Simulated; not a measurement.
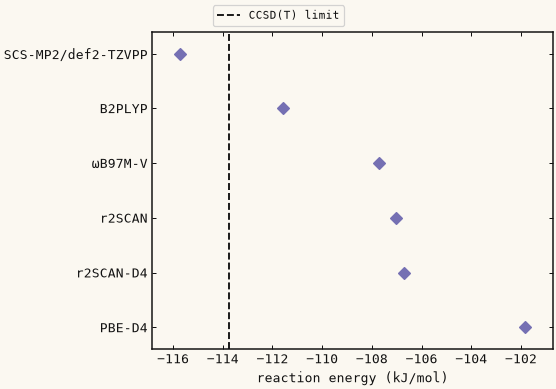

Electronic reaction energy of SiN₃H₇O (N[Si](N)(N)O) + CH₃FTe (FC[TeH]) → SiN₂H₅OF (N[Si](N)(O)F) + CH₅NTe (NC[TeH]) (SMILES in brackets) at several levels (functionals in def2-TZVPP unless a basis is named), isolated molecules at PBE0-D4 triple-zeta geometries, minima by their frequencies, no zero-point or thermal terms. The line is frozen-core CCSD(T) at the basis limit (MP2 extrapolated from triple and quadruple zeta, plus CCSD(T) less MP2 in a smaller set). B2PLYP holds a correlation term that converges slowly with the basis, so part of the distance to the limit is basis error. No dispersion term is added to B2PLYP and r2SCAN. The distance of SCS-MP2/def2-TZVPP to the limit includes basis error. Core potentials past Kr.

> What do zero-point energy and temperature add?

Zero-point change 2.3 kJ/mol; at 298.15 K and 1 bar the CCSD(T) limit plus thermal terms gives an enthalpy of reaction of −111.2 and a free energy of −112.8 kJ/mol (harmonic PBE0-D4 modes, ideal gas).

> Give the values.

| level | kJ/mol | less CCSD(T) limit |
| --- | --- | --- |
| SCS-MP2/def2-TZVPP | −115.7 | −2.0 |
| B2PLYP | −111.6 | 2.2 |
| ωB97M-V | −107.7 | 6.0 |
| r2SCAN | −107.0 | 6.7 |
| r2SCAN-D4 | −106.7 | 7.0 |
| PBE-D4 | −101.8 | 11.9 |
| CCSD(T) limit | −113.8 | 0.0 |

Caveats: outer-core shells are correlated without core-valence functions, which makes the correlated values less sure; spin-orbit coupling is left out, and with Te it can shift these values.
